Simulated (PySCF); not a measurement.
# C2H4O2Si: what the fields show

The calculation's input:

```
{"job": {"kind": "nmr", "xc": "PBE0", "basis": "pcSseg-1"}, "charge": 0, "multiplicity": 1}
O     -2.062269    -0.412555    -0.462324
Si    -0.697968    -0.391369     0.400471
C      0.587940     0.994548     0.364476
C      1.381906     0.107802    -0.235828
O      0.648764    -1.047313    -0.424056
H     -2.058140    -0.247296    -1.403207
H     -0.998809    -1.094349     1.623348
H      0.813932     1.985793     0.702570
H      2.398205     0.110733    -0.590630
```

Launched as:

```sh
OMP_NUM_THREADS=1 python probes_run.py task.json out
```

Geometry: GFN2-xTB.

Method: PBE0/pcSseg-1, SCF density, gas phase, non-relativistic in PySCF.

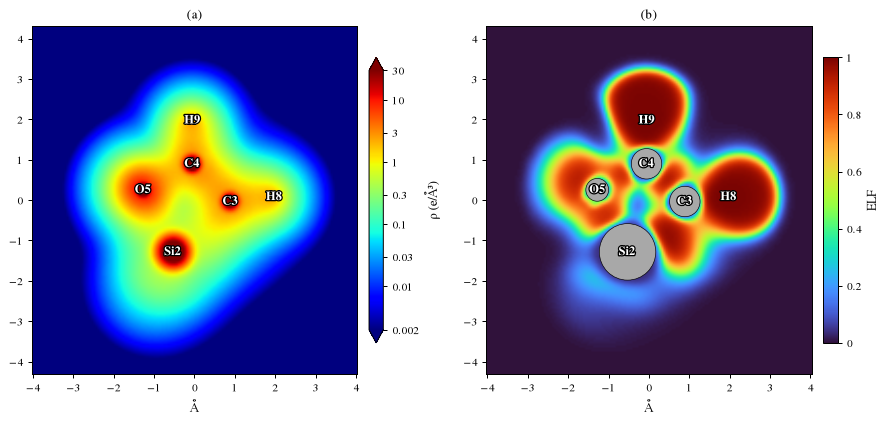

Figure 1. (a) electron density; (b) ELF on the plane of atoms Si2, O5 and C4. Grey discs cover the atomic cores in the ELF map.

**What do the fields say about this system?**

- The section cuts through Si, C, O and H sites.
- C–C (1.33 Å): ρ at the midpoint is about 2.3 e/Å³; the ELF peaks at about 0.90 between the atoms (a multiple bond).
- C–O (1.38 Å): ρ at the midpoint is about 2.2 e/Å³, with its minimum of 1.9 e/Å³ about 0.5 Å from C; the ELF peaks at about 0.85 between the atoms: a shared but strongly polarised pair.
- C–Si (1.89 Å): ρ at the midpoint is about 0.88 e/Å³; the ELF peaks at about 0.90 between the atoms; a shared electron pair.
- Si–O (1.71 Å): the density is about 1.1 e/Å³ at the midpoint; the ELF peaks at about 0.85 between the atoms; a shared but strongly polarised pair.
- C–H (1.07 Å): ρ at the midpoint is about 2 e/Å³; the ELF climbs to about 1 towards the hydrogen, as it does in any bond to H: a covalent bond by its length.
- The ELF also peaks beside O5, away from the bonds: lone-pair regions.

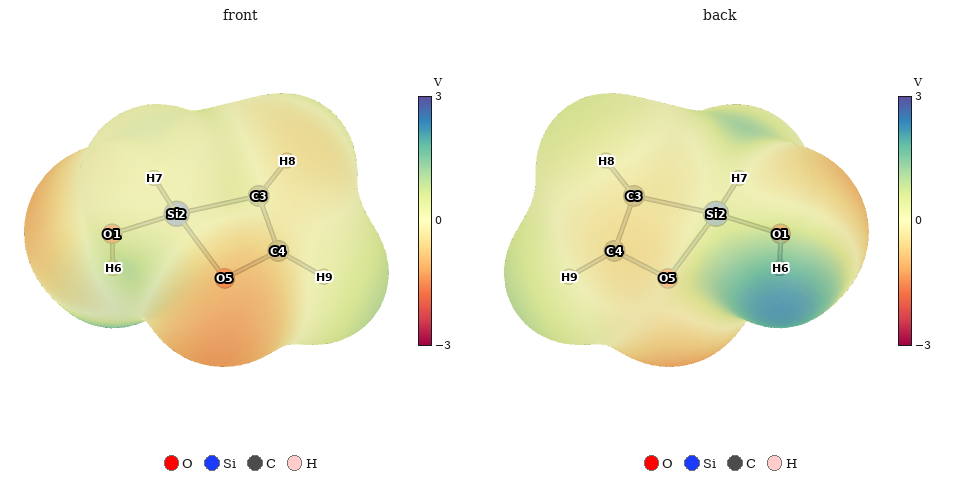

Figure 2. The electrostatic potential painted on the density surface at 0.001 e/bohr³, seen from the front and from behind; red is negative and blue positive.

**Which sites attract a positive test charge, and which a negative one?**

A positive charge is drawn to the negative regions and a negative charge to the positive ones. The most negative region (about −1.3 V) lies over O5, the most positive (about +2.3 V) over H6. O5 is a likely acceptor of a hydrogen bond.

**How polar is the molecule by this calculation?**

Its dipole moment is 1.31 D.

Cost: the PBE0/pcSseg-1 NMR shielding run behind this (9 atoms in its input) needed 19 s of wall time on one thread of Arm Neoverse N1, with a peak memory of 0.49 GiB. The host was shared with other jobs.
